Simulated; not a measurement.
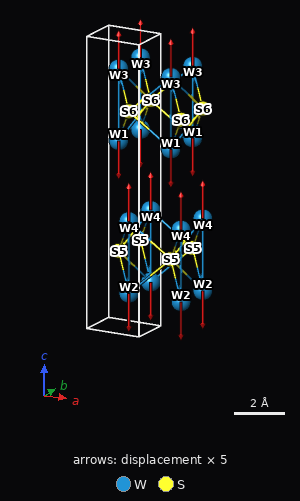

This is a relaxation of solid W₂S (built on the 2H molybdenite_194 type) (coarse preliminary run). The starting structure is drawn; red arrows show the displacements (the part carried along by the change of the cell is left out), magnified 5 times.

Style: ball-and-stick. Shown: the cell of the calculation, repeated 2 × 2 × 1 with one cell outlined, slightly off an axis.

Case: 2H molybdenite type (P6_3/mmc, No. 194).

The calculation used an electronic-structure code, DFT PBE, scalar-relativistic, plane waves, PAW.

Input file:
```yaml
crystal:
  lattice:
    - [3.0933830559, 0.0, 0.0]
    - [-1.546691528, 2.6789483101, 0.0]
    - [0.0, 0.0, 12.0319915855]
  atoms:
    - { symbol: W, position: [0.3333333333, 0.6666666667, 0.6275] }
    - { symbol: W, position: [0.6666666667, 0.3333333333, 0.1275] }
    - { symbol: W, position: [0.3333333333, 0.6666666667, 0.8725] }
    - { symbol: W, position: [0.6666666667, 0.3333333333, 0.3725] }
    - { symbol: S, position: [0.3333333333, 0.6666666667, 0.25] }
    - { symbol: S, position: [0.6666666667, 0.3333333333, 0.75] }
basis:
  ecutwfc: 420
kpoints:
  mp_grid: { grid: [6, 6, 2] }
hamiltonian:
  xc: pbe
scf:
  occupations: { method: gaussian, width: 0.1 }
  lower_state_search: "off"
output:
  forces: true
  stress: true
  eigenvalues: true
relax:
  adjacent_minimum: "off"
  f_tol: 0.04
  max_steps: 70
  cell: { stress_tol: 0.4 }
```

Run as
```bash
dft run input.yaml --threads 1 --pin off --max-ram 2560MiB --backend cpu --events-out ev --progress --plain --runs-dir out
```

**Atoms of which element are displaced furthest, and by how much?**

Tungsten: up to 0.33 Å, against 0.00 Å for sulfur.

**Describe the change and its energy.**

The energy falls by 4.414 eV per cell of the calculation in 5 accepted moves (6 points after the start). The largest force component goes from 3.9 to 0.00044 eV/Å. The pressure goes from −1.41 to −0.02 GPa. The SCF was repeated once at an unchanged geometry on a basis and grid sized afresh for the cell, which shifted the energy by 2.1 meV per cell of the calculation at most. The largest moves relative to the cell, 0.33 Å, are those of W1, W2, W3 and W4. W3 goes along +c. S stays in place. The drawn cell changes as follows: a = b 3.093 → 3.102 Å (+0.3 %), c 12.032 → 10.824 Å (−10.0 %); the volume changes by −9.6 %. Near-neighbour distances that change, for instance: W1–W4 3.550 → 2.763 Å, W1–W3 2.948 → 3.308 Å, W1–S6 2.316 → 2.438 Å, W1–W1 3.093 → 3.102 Å. New near contacts form: W1–W4 (3.55 → 2.76 Å), W2–W3 (3.55 → 2.76 Å). Bond angles that change, for instance: W1–S6–W3 79.1° → 85.5°, W1–S6–W1 83.8° → 79.0°, S6–W3–S6 83.8° → 79.0°. The space group stays P6_3/mmc (No. 194). Cost: 29 s on 1 thread of Arm Neoverse V1, on a shared host, peak memory 0.37 GiB.
